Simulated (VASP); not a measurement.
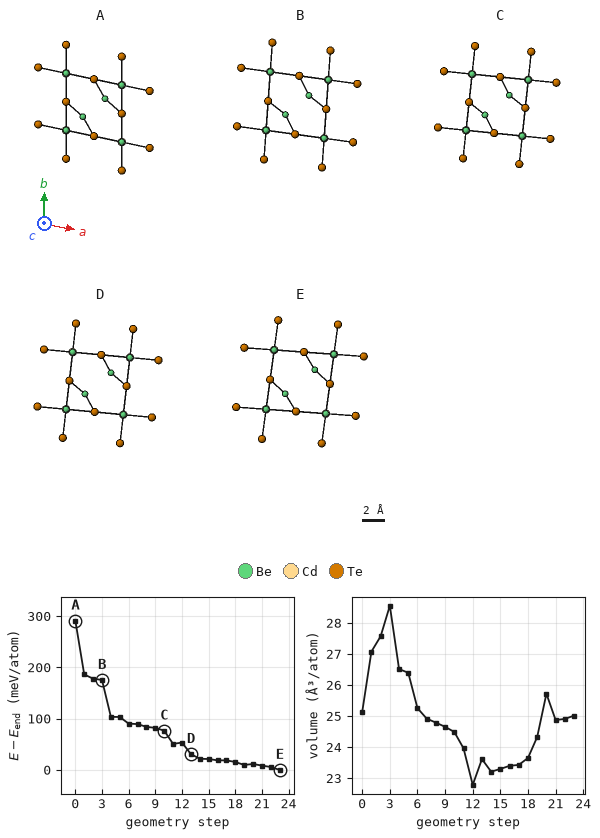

Frames of a relaxation of crystalline Be$_{3}$CdTe$_{4}$ (a generated structure, set up in Cmmm), marked on the history of the run. A ball-and-stick model of the cell of the calculation, seen along the c axis.

The run lets cell and atoms move.

Computed with Kohn-Sham DFT of a periodic cell, PBE, VASP PAW PBE potentials, recommended (VASP 6.6.1).

Input file:
```
SYSTEM = Be3CdTe4
PREC = Normal ; ENCUT = 520
EDIFF = 1E-4 ; ISMEAR = 0
SIGMA = 0.15 ; LREAL = .FALSE.
LASPH = .TRUE. ; NELM = 60
ALGO = Fast ; ISIF = 3
LWAVE = .FALSE. ; LCHARG = .FALSE.
GGA = PE ; IBRION = 2
NSW = 24 ; EDIFFG = -0.08
```

Run as
```bash
cat potpaw_PBE.64/Be/POTCAR potpaw_PBE.64/Cd/POTCAR potpaw_PBE.64/Te/POTCAR > POTCAR
mpirun -np 4 vasp_std > vasp.out
```

Describe the path.

Answer. The relaxation stopped without meeting its thresholds, so the last structure isn't shown to be converged. The largest moves relative to the cell, 0.34 Å, are those of Te atoms. By element the largest moves are Te 0.34 Å, Be 0.16 Å. Cd stays in place. Cell: a = b 5.318 → 5.592 Å (+5.2 %), c 7.268 → 6.412 Å (−11.8 %), γ 101.9° → 86.4°. Volume −0.5 %. Some distances before and after: Te–Te 4.457 → 3.250 Å, Te–Te 3.349 → 4.076 Å, Te–Te 2.811 → 3.162 Å, Cd–Te 3.469 → 3.234 Å. Among the angles between lasting bonds that change: Cd–Te–Cd 100.1° → 119.7°, Te–Be–Te 67.7° → 78.6°, Be–Te–Be 112.3° → 101.4°. The space group stays Cmmm (No. 65). The energy falls by 291 meV per atom in 23 geometry steps. The largest force component goes from 1.8 to 0.46 eV/Å. The pressure goes from 3.40 to −0.06 GPa. From step 0 to 3: Te atoms move most (0.16 Å), volume +13.6 %, energy −116 meV per atom. From step 3 to 10: Te atoms move most (0.11 Å), volume −14.2 %, energy −98.9 meV per atom. From step 10 to 13: Te atoms move most (0.10 Å), volume −3.6 %, energy −45.7 meV per atom. From step 13 to 23: Be atoms move most (0.11 Å), volume +5.9 %, energy −30.9 meV per atom.

```csv
step,"E − E(0), meV/atom","largest force component, eV/Å","pressure, GPa","volume, Å³/atom"
0,0.00,1.8010,3.40,25.137
1,-105.00,0.3574,-1.90,27.079
2,-113.20,0.2251,-2.77,27.571
3,-115.82,0.3332,-4.40,28.556
4,-187.71,0.3623,-2.03,26.517
5,-188.01,0.3701,-1.76,26.396
6,-200.98,0.2570,-0.25,25.257
7,-201.84,0.3684,0.39,24.921
8,-207.25,0.2867,0.02,24.791
9,-209.23,0.2140,-0.14,24.657
10,-214.71,0.1641,-0.05,24.491
11,-240.56,0.1243,0.33,23.965
12,-237.88,1.0654,4.50,22.787
13,-260.38,0.1773,1.01,23.617
14,-269.53,0.2894,2.26,23.212
15,-270.01,0.2215,1.95,23.301
16,-272.58,0.3038,1.93,23.400
17,-272.67,0.3442,1.95,23.431
18,-275.79,0.3231,1.44,23.654
19,-281.61,0.4141,0.23,24.331
20,-279.67,0.5635,-1.85,25.722
21,-282.87,0.4746,-0.48,24.875
22,-285.59,0.4824,-0.54,24.911
23,-291.33,0.4631,-0.06,25.017
```

The PBE cell relaxation behind this (8 atoms in its input) lasted 2.3 min of wall time on 4 MPI ranks of Intel Xeon Platinum 8259CL (Skylake/Cascade Lake). The host was shared, so the time is rough.
